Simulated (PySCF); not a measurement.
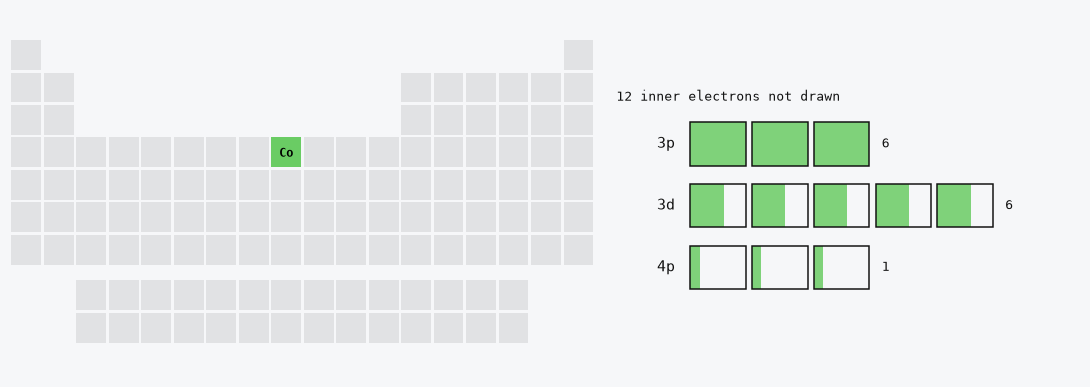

Fig. 1: Left, the place of cobalt in the periodic table; right, the outer shells of the nominal configuration: a box for each of the 2l + 1 orbitals, shaded by the share of the shell that is filled, with the electron count at the right.

## Atomic calculation, with input and output: Co²⁺

Co²⁺, configuration 1s2 2s2 2p6 3s2 3p6 3d6 4p1, multiplicity 6. Computed at this level: unrestricted PBEsol, x2c-QZVPPall plus 1 even-tempered diffuse shell per l, spin-free X2C-1e, Gaussian nucleus (PySCF).

### The input
```python
from pyscf import gto, scf, dft, mp, cc
import basis_set_exchange as bse
mol = gto.M(atom="Co 0 0 0", charge=2, spin=5, symmetry="D2h",
            basis=gto.basis.parse(bse.get_basis("x2c-QZVPPall", elements=["Co"], fmt="nwchem", augment_diffuse=1)),
            nucmod="G")
mf = dft.UKS(mol, xc="PBEsol").sfx2c1e()
mf.irrep_nelec = {'Ag': (5, 3), 'B1g': (1, 1), 'B2g': (1, 0), 'B3g': (1, 0), 'B1u': (3, 2), 'B2u': (2, 2), 'B3u': (2, 2)}
mf.kernel()
```

The script is an equivalent of what the driver set up; the driver started from orbitals of its own, so the log can be shorter than this script's would be, and it computed the properties (radii, ⟨L²⟩, response) afterwards. It held the occupations shell by shell, which the script's counts by irreducible representation don't always enforce.

### Output (extracts)
```
damping factor = 0
level_shift factor = 0
DIIS = <class 'pyscf.scf.diis.CDIIS'>
diis_start_cycle = 1
diis_space = 10
diis_damp = 0
SCF conv_tol = 1e-09
SCF conv_tol_grad = None
number electrons alpha = 15  beta = 10
XC functionals = PBEsol
    J. P. Perdew, A. Ruzsinszky, G. I. Csonka, O. A. Vydrov, G. E. Scuseria, L. A. Constantin, X. Zhou, and K. Burke.,  Phys. Rev. Lett. 100, 136406 (2008)
    J. P. Perdew, A. Ruzsinszky, G. I. Csonka, O. A. Vydrov, G. E. Scuseria, L. A. Constantin, X. Zhou, and K. Burke.,  Phys. Rev. Lett. 100, 136406 (2008)
cycle= 1 E= -1390.38777633708  delta_E= -0.0186  |g|= 0.0826  |ddm|= 0.168
cycle= 2 E= -1390.38743704787  delta_E= 0.000339  |g|= 0.0978  |ddm|= 0.0713
cycle= 3 E= -1390.38892161251  delta_E= -0.00148  |g|= 0.00162  |ddm|= 0.0356
cycle= 4 E= -1390.38892197649  delta_E= -3.64e-07  |g|= 0.000243  |ddm|= 0.000639
cycle= 5 E= -1390.38892198685  delta_E= -1.04e-08  |g|= 1.47e-05  |ddm|= 0.000137
cycle= 6 E= -1390.3889219869  delta_E= -5.32e-11  |g|= 2.75e-06  |ddm|= 1.35e-05
converged SCF energy = -1390.3889219869  <S^2> = 8.7507374  2S+1 = 6.0002458
```

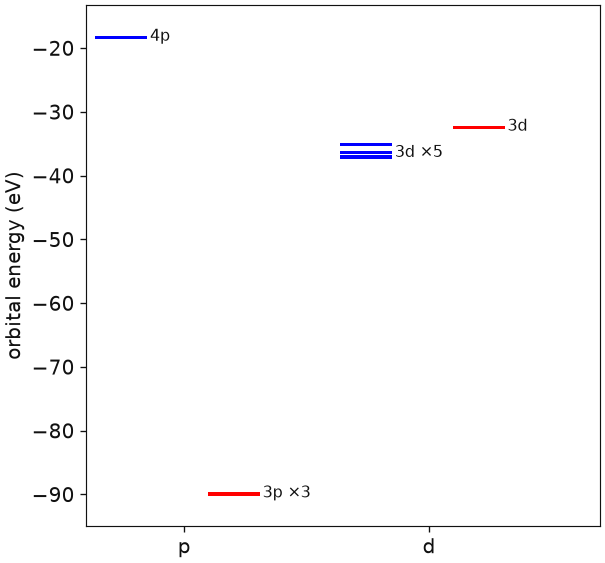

Fig. 2: Orbital energies of the mean field, from the top down to −90.0 eV, by angular momentum, α spin at the left of each column and β at the right; ×n counts the orbitals under one label. Empty levels that the record names by l alone aren't drawn. The highest filled orbital is 4p α at −18.2 eV, the lowest empty one d β at −31.8 eV.

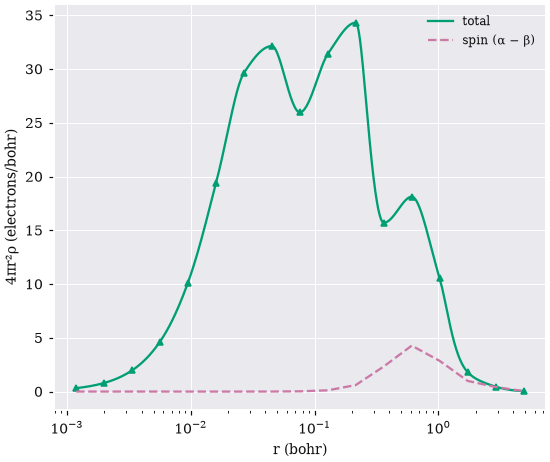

Fig. 3: Spherically averaged radial density 4πr²ρ of the mean field and its spin part; markers are the stored points, which are sparse, and the line is a monotone interpolation between them. The largest stored value is 34.3 electrons/bohr at r = 0.21 bohr. Root-mean-square radii of the shells: 2p 0.249, 2s 0.278, 3s 0.826, 3p 0.876, 3d 1.07, 4p 2.85 bohr.

### Results in brief

- outcome: converged
- total energy: −1390.3889 hartree
- ⟨S²⟩: 8.751
- ⟨L²⟩: 8.01
- SCF iterations: 6
- hardware: 1 CPU thread, shared host
- CPU time: 13 s (integrals apart)

### Remarks

The driver held the occupations shell by shell, and empty s levels lie below the filled 4p. This is not the ground configuration of the species. ⟨L²⟩ departs from that of the intended term, so the determinant mixes terms. Caveats: unstable response matrix: no polarizability.
